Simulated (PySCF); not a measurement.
Input

```
{"job": {"kind": "uv", "xc": "PBE0", "basis": "def2-SVPD", "ip": true}, "charge": 0, "multiplicity": 1}
C      2.116772    -0.564387    -0.075548
C      0.993727    -0.934395     0.548931
P     -0.437718     0.105985     0.970586
C     -0.209842     1.537364    -0.170085
C     -1.761040    -0.828060     0.071512
H      2.949231    -1.262187    -0.207146
H      2.261050     0.444332    -0.474364
H      0.923563    -1.959325     0.938060
H      0.619505     2.168237     0.182734
H     -1.122842     2.151249    -0.148474
H     -0.010298     1.224527    -1.207613
H     -1.529541    -0.966610    -0.996146
H     -1.889804    -1.815815     0.539400
H     -2.714361    -0.286902     0.169805
```

Launched as:

```sh
OMP_NUM_THREADS=1 python probes_run.py task.json out
```

Geometry: PBE0-D3(BJ)/def2-SVP.

These are results of PBE0/def2-SVPD, SCF density, gas phase (PySCF 2.14.0), not measurements.

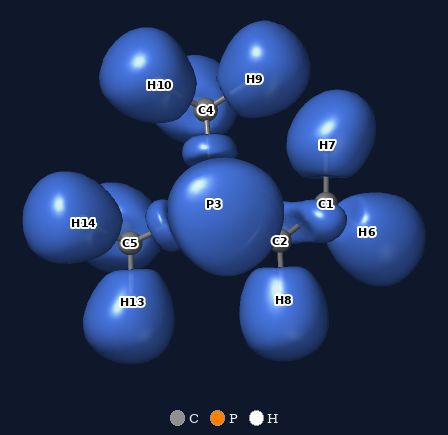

C4H9P. Isosurface of the ELF at 0.8 (blue), seen at a tilt. Core shells and regions of very low density are left out.

What do the ELF domains correspond to?

Answer. The surface consists of one region between bonded C–C atoms (shared pairs), three regions between bonded C–P atoms (shared pairs), nine regions around hydrogen nuclei and one lobe on P, pointing away from the bonds (lone pairs).

Values along some short contacts:
C–C (1.34 Å): the ELF peaks at about 0.90 between the atoms; a short, multiple covalent bond. C–P (1.82 Å): the ELF peaks at about 0.95 between the atoms: a covalent bond.

Timing: the TDDFT PBE0/def2-SVPD run behind this (14 atoms in its input) took 36 s of wall time on one thread of Arm Neoverse V1, with a peak memory of 0.88 GiB. The host was shared with other jobs, which can slow a run.
